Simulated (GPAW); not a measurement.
## Property calculation, with input and output: SnBH5O (part 1 of 2)

- system: SnBH5O, SMILES [BH2][SnH2][OH]
- method: LDA (PW92)/dzp, scalar-relativistic datasets (GPAW 26.7.0)

The geometry comes from this level: GFN2-xTB.

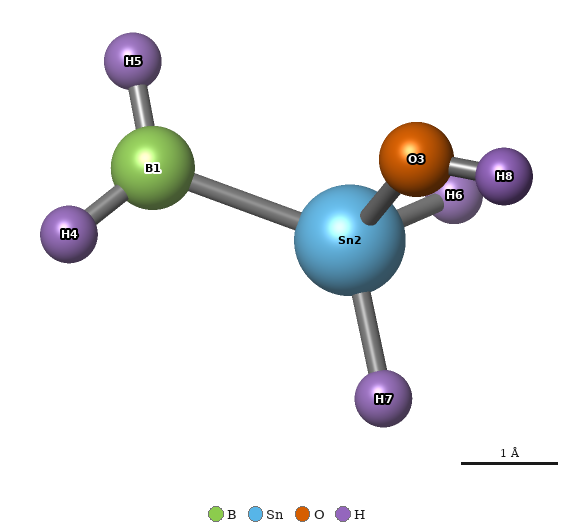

**Figure 1.** The input geometry (ball-and-stick view, seen at a tilt; atoms are numbered from 1 in the order of the input). Sticks mark near contacts. Bond lengths as drawn: B–H 1.16 Å, B–Sn 2.19 Å, H–O 0.95 Å, H–Sn 1.70 Å and O–Sn 1.98 Å.

Input file (bh5osn_sp.py):
```python
import numpy as np
from ase.io.zmatrix import parse_zmatrix
from ase.units import Debye
from gpaw import GPAW

# Set up the molecule
system = parse_zmatrix("""
B
Sn 1 2.188241
O 2 1.982841 1 99.32567
H 1 1.162091 2 120.44541 3 -103.61661
H 1 1.161754 4 120.02004 2 -178.17995
H 2 1.696289 3 104.89398 1 126.25087
H 2 1.696185 6 102.43757 3 -108.88729
H 3 0.954869 2 116.56412 7 53.54177
""")
system.center(vacuum=4.5)

# Calculator
calculator = GPAW(mode='lcao', basis='dzp', h=0.2, xc='LDA', maxiter=100, txt='-')
system.calc = calculator

energy = system.get_potential_energy()
print(f'Energy                  {energy:.5f} eV')
forces = system.get_forces()
print('Forces (eV/Ang)')
for symbol, f in zip(system.symbols, forces):
    print(f'{symbol:2} {f[0]:9.4f} {f[1]:9.4f} {f[2]:9.4f}')
dipole = system.get_dipole_moment() / Debye
print(f'Dipole                  {np.linalg.norm(dipole):.3f} D')
homo, lumo = calculator.get_homo_lumo()
print(f'HOMO                    {homo:.3f} eV')
print(f'LUMO                    {lumo:.3f} eV')
print(f'Gap: {lumo - homo:.3f} eV')
```

Launch command:
```bash
python bh5osn_sp.py
```

Log:
```
__  _  _
 | _ |_)|_||  |
 |__||  | ||/\| - 26.7.0

units:  Angstrom and eV
cores:  1
OpenMP: False

Versions:
  Python: 3.12.14
  ASE:    3.29.0
  Numpy:  2.5.5
  Scipy:  1.18.1
  Libxc:  7.0.0

        _gpaw.cpython-312-x86_64-linux-gnu.so

Input parameters:
  mode=LCAO(),
  basis={'default': 'dzp'},
  h=0.2,
  maxiter=100,
  xc=XC(name='LDA')
        .-------------------------------.
       /|                               |
      / |                               |
     /  |                               |
    /   |                               |
   /    |                               |
  /     |                               |
 *      |                               |
 |      |                               |
 |      |                               |
 |      |      H        H H             |
 |      |        B    Sn                |
 |      |      H                        |
 |      |               H               |
 |      .-------------------------------.
 |     /                               /
 |    /                               /
 |   /                               /
 |  /                               /
 | /                               /
 |/                               /
 *-------------------------------*

Atoms  # Å, Bohr magnetons
|   | symbol |        x |        y |        z |    initial magnetic moments |
|---|--------|----------|----------|----------|-----------------------------|
| 0 |      B | 5.088851 | 5.087317 | 5.821989 | ( 0.0000,  0.0000,  0.0000) |
| 1 |     Sn | 7.277092 | 5.087317 | 5.821989 | ( 0.0000,  0.0000,  0.0000) |
| 2 |      O | 7.598404 | 7.043951 | 5.821989 | ( 0.0000,  0.0000,  0.0000) |
| 3 |      H | 4.500000 | 4.851456 | 6.795683 | ( 0.0000,  0.0000,  0.0000) |
| 4 |      H | 4.516604 | 5.356271 | 4.847377 | ( 0.0000,  0.0000,  0.0000) |
| 5 |      H | 8.162982 | 4.500000 | 4.500000 | ( 0.0000,  0.0000,  0.0000) |
| 6 |      H | 8.169059 | 4.510889 | 7.144551 | ( 0.0000,  0.0000,  0.0000) |
| 7 |      H | 8.510379 | 7.326926 | 5.823482 | ( 0.0000,  0.0000,  0.0000) |

Unit cell  # Å
| periodic |         x |         y |         z |   lengths |    angles |
|----------|-----------|-----------|-----------|-----------|-----------|
|       no | 13.010379 |  0.000000 |  0.000000 | 13.010379 | 90.000000 |
|       no |  0.000000 | 11.826926 |  0.000000 | 11.826926 | 90.000000 |
|       no |  0.000000 |  0.000000 | 11.644551 | 11.644551 | 90.000000 |

Number of symmetries: 1
Symmetry operations  # r_c * U_cc + t_c -> r_c
|   | kind |            matrix            |
|---|------|------------------------------|
| 0 |  E   |  1, 0, 0,  0, 1, 0,  0, 0, 1 |

BZ-sampling:
  Number of BZ points: 1
  Number of IBZ points: 1

  Monkhorst-Pack size: [1, 1, 1]
  Monkhorst-Pack shift: [0, 0, 0]

K-points  # in reciprocal-cell coordinates
|   |                                coordinates |     weight |
|---|--------------------------------------------|------------|
| 0 | (  0.00000000,   0.00000000,   0.00000000) | 1.00000000 |

basis functions: 74
Spin-components: 1 (collinear spins)
Bands:           21
Projectors:      31
Spin-degeneracy: 2
Datatype:        <class 'float'>

  Storage: CPU
  Wave functions: 12_432 bytes (12_432 per core)

Parallelization:
  kpt:    1
  domain: 1
  band:   1

Density:
  Valence electrons: 28.0
  Components: 1
  Grid points: [64 60 60]
  Charge: 0.0  # |e|

Potential:
  Grid points: [64 60 60]

species:
  B:
    name:    Boron
    Z:       5.0
    valence: 3
    core:    2
    charge:  0.0  # [|e|]
    file:    B.LDA.gz
    compensation charges:
      type: gauss
      rc: 0.20  # [Å]
      lmax: 2
    cutoffs:
      filter: 1.14  # [Å]
      core: 1.42  # [Å]
    projectors
    | kind |    occ | energy [eV] | rcut [Å] |
    |------|--------|-------------|----------|
    |   2s |  2.000 |      -9.383 |    0.635 |
    |   2p |  1.000 |      -3.714 |    0.635 |
    |    s |        |      17.828 |    0.635 |
    |    p |        |      23.498 |    0.635 |
    |    d |        |       0.000 |    0.635 |

    LCAO basis set for B:
      Name: dzp
      File: B.dzp.basis.gz
      Number of radial functions: 5
      Number of spherical harmonics: 13
        l=0, rc=6.6719 Bohr: 2s-sz confined orbital
        l=1, rc=8.2188 Bohr: 2p-sz confined orbital
        l=0, rc=3.7500 Bohr: 2s-dz split-valence wave
        l=1, rc=4.6094 Bohr: 2p-dz split-valence wave
        l=2, rc=8.2188 Bohr: d-type Gaussian polarization
      Number of RI-basis functions 0

  Sn:
    name:    Tin
    Z:       50.0
    valence: 14
    core:    36
    charge:  0.0  # [|e|]
    file:    Sn.LDA.gz
    compensation charges:
      type: gauss
      rc: 0.38  # [Å]
      lmax: 2
    cutoffs:
      filter: 2.23  # [Å]
      core: 2.35  # [Å]
    projectors
    | kind |    occ | energy [eV] | rcut [Å] |
    |------|--------|-------------|----------|
    |   5s |  2.000 |     -10.799 |    1.201 |
    |   5p |  2.000 |      -3.869 |    1.270 |
    |   4d | 10.000 |     -25.910 |    1.185 |
    |    s |        |      16.413 |    1.201 |
    |    p |        |      23.342 |    1.270 |
    |    d |        |       1.302 |    1.185 |

    LCAO basis set for Sn:
      Name: dzp
      File: Sn.dzp.basis.gz
      Number of radial functions: 7
      Number of spherical harmonics: 23
        l=0, rc=7.1250 Bohr: 5s-sz confined orbital
        l=1, rc=9.5469 Bohr: 5p-sz confined orbital
        l=2, rc=4.0625 Bohr: 4d-sz confined orbital
        l=0, rc=4.1250 Bohr: 5s-dz split-valence wave
        l=1, rc=5.6719 Bohr: 5p-dz split-valence wave
        l=2, rc=2.5938 Bohr: 4d-dz split-valence wave
        l=2, rc=9.5469 Bohr: d-type Gaussian polarization
      Number of RI-basis functions 0

  O:
    name:    Oxygen
    Z:       8.0
    valence: 6
    core:    2
    charge:  0.0  # [|e|]
    file:    O.LDA.gz
    compensation charges:
      type: gauss
      rc: 0.21  # [Å]
      lmax: 2
    cutoffs:
      filter: 1.17  # [Å]
      core: 0.83  # [Å]
    projectors
    | kind |    occ | energy [eV] | rcut [Å] |
    |------|--------|-------------|----------|
    |   2s |  2.000 |     -23.752 |    0.688 |
    |   2p |  4.000 |      -9.195 |    0.598 |
    |    s |        |       3.459 |    0.688 |
    |    p |        |      18.016 |    0.598 |
    |    d |        |       0.000 |    0.619 |

    LCAO basis set for O:
      Name: dzp
      File: O.dzp.basis.gz
      Number of radial functions: 5
      Number of spherical harmonics: 13
        l=0, rc=4.3438 Bohr: 2s-sz confined orbital
        l=1, rc=5.3906 Bohr: 2p-sz confined orbital
        l=0, rc=2.2969 Bohr: 2s-dz split-valence wave
        l=1, rc=2.8906 Bohr: 2p-dz split-valence wave
        l=2, rc=5.3906 Bohr: d-type Gaussian polarization
      Number of RI-basis functions 0

  H:
    name:    Hydrogen
    Z:       1.0
    valence: 1
    core:    0
    charge:  0.0  # [|e|]
    file:    H.LDA.gz
    compensation charges:
      type: gauss
      rc: 0.15  # [Å]
      lmax: 2
    cutoffs:
      filter: 0.85  # [Å]
      core: 0.53  # [Å]
    projectors
    | kind |    occ | energy [eV] | rcut [Å] |
    |------|--------|-------------|----------|
    |   1s |  1.000 |      -6.353 |    0.476 |
    |    s |        |      20.858 |    0.476 |
    |    p |        |       0.000 |    0.476 |

    LCAO basis set for H:
      Name: dzp
      File: H.dzp.basis.gz
      Number of radial functions: 3
      Number of spherical harmonics: 5
        l=0, rc=6.4219 Bohr: 1s-sz confined orbital
        l=0, rc=3.6094 Bohr: 1s-dz split-valence wave
        l=1, rc=6.4219 Bohr: p-type Gaussian polarization
      Number of RI-basis functions 0

Reference energy: -170616.753955  # eV

eigensolver:
  <gpaw.new.lcao.eigensolver.LCAOEigensolver object at 0x72b1585b4830>
density mixing:
  MSR1-Mixer
  Pratt-step length: 0.05
  Maximum mixing coefficient: 0.75
  Old densities: 10
  SVD Regularization: 0.005
  Good broyden scale: 1.0
  Trust region scale: 1.0
  Backstep threshold: 4.0
  History deletion threshold: 6.0
  Fourier metric: weight=20.0, sigma=0.015

occupation numbers:
  # Zero width

FastPoissonSolver using
    Stencil: 6*3+1=19 point O(h^6) finite-difference Laplacian
    FFT axes: []
    FST axes: [np.int64(1), np.int64(2), np.int64(0)]

xc functional:
  name: None
interpolation: tri-quintic # 5. degree polynomial

        .-------------------------------.
       /|                               |
      / |                               |
     /  |                               |
    /   |                               |
   /    |                               |
  /     |                               |
 *      |                               |
 |      |                               |
 |      |                               |
 |      |      H        H H             |
 |      |        B    Sn                |
 |      |      H                        |
 |      |               H               |
 |      .-------------------------------.
 |     /                               /
 |    /                               /
 |   /                               /
 |  /                               /
 | /                               /
 |/                               /
 *-------------------------------*
```

Run time: the GPAW run behind this (8 atoms in its input) needed 6.6 s of wall time on one thread of AMD EPYC 9R45 (Zen 5). The host was shared, so the time is rough.
